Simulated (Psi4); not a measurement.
## Run report: CH$_{8}$BNSi, single-point calculation

The run: single-point calculation of CH$_{8}$BNSi. Method and program: B3LYP/def2-SVP, RKS, dispersion D3(BJ) (Psi4 1.11).

The geometry comes from this level: PBE0-D4/def2-TZVP.

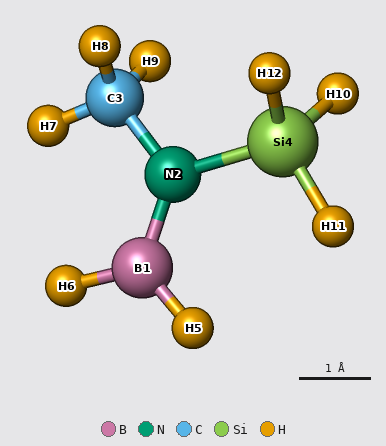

Fig. 1: The structure as given in the input (ball-and-stick view, seen at a tilt; atoms are numbered from 1 in the order of the input).

**Key numbers**

```json
{"quantity": "outcome", "value": "converged"}
{"quantity": "total energy", "value": "−411.907582 hartree"}
{"quantity": "dispersion energy", "value": "−0.015528 hartree"}
{"quantity": "basis functions", "value": "100"}
{"quantity": "HOMO", "value": "−7.71 eV"}
{"quantity": "LUMO", "value": "−0.06 eV"}
{"quantity": "dipole moment", "value": "1.58 D"}
{"quantity": "hardware", "value": "1 thread of Intel Xeon @ 2.90GHz (Ice Lake), 32 GiB of memory available, shared host"}
{"quantity": "wall time", "value": "10 s"}
{"quantity": "peak memory", "value": "0.88 GiB"}
```

**Input (ch8bnsi.py)**
```python
import psi4

psi4.set_memory('1600 MB')
psi4.set_num_threads(1)
psi4.set_output_file('run.log', False)

with open('ch8bnsi.xyz') as f:
    atoms = ''.join(f.readlines()[2:])
molecule = psi4.geometry('0 1\n' + atoms + 'symmetry c1')

E = psi4.energy("b3lyp-d3(bj)/def2-SVP")
print(f'total energy {E:.8f} hartree = {E * 27.211386:.5f} eV')
```

**File ch8bnsi.xyz**
```
12
CH8BNSi
B      0.889800     0.833600     1.104200
N      0.070800     0.136300     0.215000
C     -1.362600    -0.009500     0.440600
Si     0.692900    -0.617800    -1.237300
H      2.061000     0.924100     0.872700
H      0.404800     1.328800     2.083400
H     -1.643400     0.494400     1.365400
H     -1.938000     0.428000    -0.381600
H     -1.644100    -1.064500     0.520900
H      0.397600    -2.076100    -1.200500
H      2.150200    -0.383200    -1.324900
H     -0.002200    -0.049200    -2.424100
```

Launch command:
```bash
python ch8bnsi.py
```

**The program's output**
```
h
    h
    h

    -----------------------------------------------------------------------

    Memory:     1.5 GiB
    Threads:    1
                ecpint, einsums, f̶o̶r̶t̶e̶, gauxc, gcp, g̶d̶m̶a̶, geometric, g̶p̶u̶_̶d̶f̶c̶c̶,
                i̶n̶t̶e̶g̶r̶a̶t̶o̶r̶x̶x̶, i̶p̶i̶, libefp, m̶d̶i̶, m̶p̶2̶d̶, m̶r̶c̶c̶, ooo,
                o̶p̶e̶n̶f̶e̶r̶m̶i̶o̶n̶p̶s̶i̶4̶, pcmsolver, p̶s̶i̶4̶f̶o̶c̶k̶c̶i̶, p̶s̶i̶x̶a̶s̶,
                p̶y̶e̶i̶n̶s̶u̶m̶s̶, r̶e̶s̶p̶, s̶i̶m̶i̶n̶t̶, s̶n̶s̶m̶p̶2̶,
                v̶2̶r̶d̶m̶_̶c̶a̶s̶s̶c̶f̶

   => Loading Basis Set <=

    Name: DEF2-SVP
    Role: ORBITAL
    Keyword: BASIS

   => B3LYP-D3(BJ): Empirical Dispersion <=

        s6 =       1.000000
        s8 =       1.988900
        a1 =       0.398100
        a2 =       4.421100

         ---------------------------------------------------------
                                   SCF
                              RKS Reference
                        1 Threads,   1525 MiB Core
         ---------------------------------------------------------

  ==> Geometry <==

    Molecular point group: c1
    Full point group: C1

    Geometry (in Angstrom), charge = 0, multiplicity = 1:

       Center              X                  Y                   Z               Mass
    ------------   -----------------  -----------------  -----------------  -----------------
         B            0.703552503924     0.925493307741     1.304797632232    11.009305360000
         N           -0.115447496076     0.228193307741     0.415597632232    14.003074004430
         C           -1.548847496076     0.082393307741     0.641197632232    12.000000000000
         SI           0.506652503924    -0.525906692259    -1.036702367768    27.976926534650
         H            1.874752503924     1.015993307741     1.073297632232     1.007825032230
         H            0.218552503924     1.420693307741     2.283997632232     1.007825032230
         H           -1.829647496076     0.586293307741     1.565997632232     1.007825032230
         H           -2.124247496076     0.519893307741    -0.181002367768     1.007825032230
         H           -1.830347496076    -0.972606692259     0.721497632232     1.007825032230
         H            0.211352503924    -1.984206692259    -0.999902367768     1.007825032230
         H            1.963952503924    -0.291306692259    -1.124302367768     1.007825032230
         H           -0.188447496076     0.042693307741    -2.223502367768     1.007825032230

  Running in c1 symmetry.

  Rotational constants: A =      0.29082  B =      0.15824  C =      0.10838 [cm^-1]
  Rotational constants: A =   8718.46220  B =   4743.90562  C =   3249.28607 [MHz]
  Nuclear repulsion =  161.213784672090441

  Charge       = 0
  Multiplicity = 1
  Electrons    = 40
  Nalpha       = 20
  Nbeta        = 20

  ==> Algorithm <==

  SCF Algorithm Type is DF.
  DIIS enabled.
  MOM disabled.
  Fractional occupation disabled.
  Guess Type is SAD.
  Energy threshold   = 1.00e-06
  Density threshold  = 1.00e-06
  Integral threshold = 1.00e-12

  ==> Primary Basis <==

  Basis Set: DEF2-SVP
    Blend: DEF2-SVP
    Number of shells: 50
    Number of basis functions: 100
    Number of Cartesian functions: 104
    Spherical Harmonics?: true
    Max angular momentum: 2

  ==> DFT Potential <==

   => LibXC <=

    Version 7.1.2

   => Composite Functional: B3LYP-D3BJ2B <=

    B3LYP-d3bj2b Hyb-GGA Exchange-Correlation Functional

    Deriv               =              1
    GGA                 =           TRUE
    Meta                =          FALSE

    Exchange Hybrid     =           TRUE
    MP2 Hybrid          =          FALSE

   => Exchange Functionals <=

    0.0800   Slater exchange
    0.7200         Becke 88

   => Exact (HF) Exchange <=

    0.2000               HF

   => Correlation Functionals <=

    0.1900   Vosko, Wilk & Nusair (VWN5_RPA)
    0.8100   Lee, Yang & Parr

   => LibXC Density Thresholds  <==

    XC_HYB_GGA_XC_B3LYP:  1.00E-15

   => Molecular Quadrature <=

    Radial Scheme          =       TREUTLER
    Pruning Scheme         =           NONE
    Nuclear Scheme         =       TREUTLER

    Blocking Scheme        =         OCTREE
    BS radius alpha        =              1
    Pruning alpha          =              1
    Radial Points          =             75
    Spherical Points       =            302
    Total Points           =         256991
    Total Blocks           =           1982
    Max Points             =            256
    Max Functions          =             99
    Weights Tolerance      =       1.00E-15

   => Loading Basis Set <=

    Name: (DEF2-SVP AUX)
    Role: JKFIT
    Keyword: DF_BASIS_SCF

  ==> Integral Setup <==

  DFHelper Memory: AOs need 0.041 GiB; user supplied 0.517 GiB.
  SCF_SUBTYPE=INCORE selected. In-core MEM_DF algorithm will be used.
  Using in-core AOs.

  ==> MemDFJK: Density-Fitted J/K Matrices <==

    J tasked:                   Yes
    K tasked:                   Yes
    wK tasked:                   No
    Memory [MiB]:               529
    Algorithm:                 Core
    Schwarz Cutoff:           1E-12
    Mask sparsity (%):       0.8400
    Fitting Condition:        1E-10

   => Auxiliary Basis Set <=

  Basis Set: (DEF2-SVP AUX)
    Blend: DEF2-UNIVERSAL-JKFIT
    Number of shells: 161
    Number of basis functions: 499
    Number of Cartesian functions: 586
    Spherical Harmonics?: true
    Max angular momentum: 4

  Cached 100.0% of DFT collocation blocks in 0.601 [GiB].

  Minimum eigenvalue in the overlap matrix is 5.9759274818E-03.
  Reciprocal condition number of the overlap matrix is 9.9400049309E-04.
    Using symmetric orthogonalization.

  ==> Pre-Iterations <==

  SCF Guess: Superposition of Atomic Densities via on-the-fly atomic UHF (no occupation information).

   -------------------------
    Irrep   Nso     Nmo
   -------------------------
     A        100     100
   -------------------------
    Total     100     100
   -------------------------

  ==> Iterations <==

                           Total Energy        Delta E     RMS |[F,P]|

   @DF-RKS iter SAD:  -411.27348449124543   -4.11273e+02   0.00000e+00
   @DF-RKS iter   1:  -411.62553916149824   -3.52055e-01   7.21985e-03 DIIS/ADIIS
   @DF-RKS iter   2:  -411.21516204736241    4.10377e-01   1.14209e-02 DIIS/ADIIS
   @DF-RKS iter   3:  -411.89364380949127   -6.78482e-01   1.66909e-03 DIIS/ADIIS
   @DF-RKS iter   4:  -411.90618245398269   -1.25386e-02   5.28698e-04 DIIS/ADIIS
   @DF-RKS iter   5:  -411.90749828097756   -1.31583e-03   1.27128e-04 DIIS/ADIIS
   @DF-RKS iter   6:  -411.90757694276391   -7.86618e-05   2.89471e-05 DIIS
   @DF-RKS iter   7:  -411.90758204881541   -5.10605e-06   4.55078e-06 DIIS
   @DF-RKS iter   8:  -411.90758217013104   -1.21316e-07   1.10483e-06 DIIS
   @DF-RKS iter   9:  -411.90758217804643   -7.91539e-09   1.01492e-07 DIIS
  Energy and wave function converged.

  ==> Post-Iterations <==

   Electrons on quadrature grid:
      Ntotal   =   40.0000245329 ; deviation = 2.453e-05

    Orbital Energies [Eh]
    ---------------------

    Doubly Occupied:

       1A    -66.130389     2A    -14.328068     3A    -10.223761
       4A     -6.746196     5A     -5.298457     6A     -3.661000
       7A     -3.659746     8A     -3.659529     9A     -0.886915
      10A     -0.677511    11A     -0.563565    12A     -0.501896
      13A     -0.450406    14A     -0.448020    15A     -0.408393
      16A     -0.362198    17A     -0.357949    18A     -0.353449
      19A     -0.312016    20A     -0.283490

    Virtual:

      21A     -0.002211    22A      0.025872    23A      0.058500
      24A      0.072786    25A      0.083469    26A      0.104790
      27A      0.119541    28A      0.126685    29A      0.157160
      30A      0.174027    31A      0.197254    32A      0.219844
      33A      0.241786    34A      0.277592    35A      0.299822
      36A      0.315984    37A      0.335386    38A      0.337505
      39A      0.431830    40A      0.461387    41A      0.482852
      42A      0.487521    43A      0.511642    44A      0.525354
      45A      0.554891    46A      0.575668    47A      0.620852
      48A      0.635691    49A      0.652703    50A      0.659373
      51A      0.671620    52A      0.700897    53A      0.717352
      54A      0.821625    55A      0.868918    56A      0.888307
      57A      0.915542    58A      0.919146    59A      0.963077
      60A      0.993313    61A      1.051815    62A      1.070089
      63A      1.185048    64A      1.319191    65A      1.369209
      66A      1.371981    67A      1.395129    68A      1.476770
      69A      1.511407    70A      1.521627    71A      1.576351
      72A      1.602376    73A      1.670208    74A      1.699880
      75A      1.712367    76A      1.743029    77A      1.749340
      78A      1.804720    79A      1.817453    80A      1.818970
      81A      1.904494    82A      1.906496    83A      1.960257
      84A      2.013208    85A      2.141709    86A      2.166761
      87A      2.197400    88A      2.205206    89A      2.276462
      90A      2.344995    91A      2.406977    92A      2.518968
      93A      2.561220    94A      2.662585    95A      2.680742
      96A      2.774465    97A      2.866722    98A      2.922578
      99A      3.011800   100A      3.107386

    Final Occupation by Irrep:
              A
    DOCC [    20 ]
    NA   [    20 ]
    NB   [    20 ]

  @DF-RKS Final Energy:  -411.90758217804643

   => Energetics <=

    Nuclear Repulsion Energy =            161.2137846720904406
    One-Electron Energy =                -884.2731900961978226
    Two-Electron Energy =                 343.7414508783461997
    DFT Exchange-Correlation Energy =     -32.5741001259304781
    Empirical Dispersion Energy =          -0.0155275063547589
    VV10 Nonlocal Energy =                  0.0000000000000000
    Total Energy =                       -411.9075821780464253

Computation Completed

Properties will be evaluated at   0.000000,   0.000000,   0.000000 [a0]

Properties computed using the SCF density matrix

 Multipole Moments:

 ------------------------------------------------------------------------------------
     Multipole            Electronic (a.u.)      Nuclear  (a.u.)        Total (a.u.)
 ------------------------------------------------------------------------------------

 L = 1.  Multiply by 2.5417464519 to convert [e a0] to [Debye]
 Dipole X            :          1.7546881           -2.2570886           -0.5024004
 Dipole Y            :          0.3229133           -0.5783841           -0.2554708
 Dipole Z            :         -0.0379891           -0.2218439           -0.2598329
 Magnitude           :                                                    0.6206325

 ------------------------------------------------------------------------------------

	total time  =          9 seconds =       0.15 minutes
```

**Standard output**
```
total energy -411.90758218 hartree = -11208.57621 eV
```

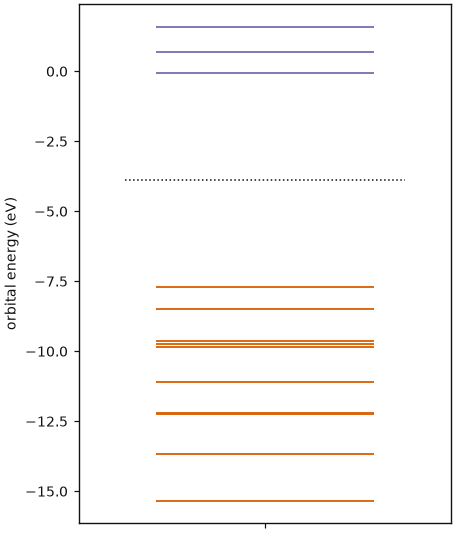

Fig. 2: Orbital energies near the frontier; the dotted line parts filled from empty levels, and levels within 0.02 eV of each other stand side by side. Highest filled −7.71 eV, lowest empty −0.06 eV, 7.65 eV apart.
